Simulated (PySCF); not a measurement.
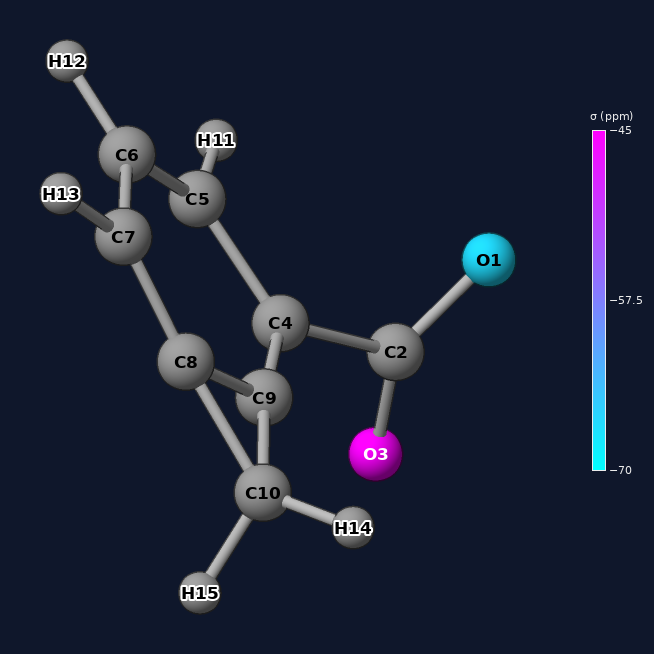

Atoms are coloured by their isotropic NMR shieldings (O only, the others grey). The species has charge −1 and is a spin singlet. Geometry: a frame of a GFN2-xTB molecular-dynamics simulation, not a minimum. Method: GIAO PBE0/pcSseg-1 NMR shielding, non-relativistic, gas phase (PySCF 2.14.0).

Give the isotropic NMR shieldings of the O atoms atom by atom.

```csv
atom,σ (ppm)
O1,−66.6
O3,−45.4
```

Time and hardware: the PBE0/pcSseg-1 NMR shielding run behind this (15 atoms in its input) took 79 s on one thread (processor not recorded).
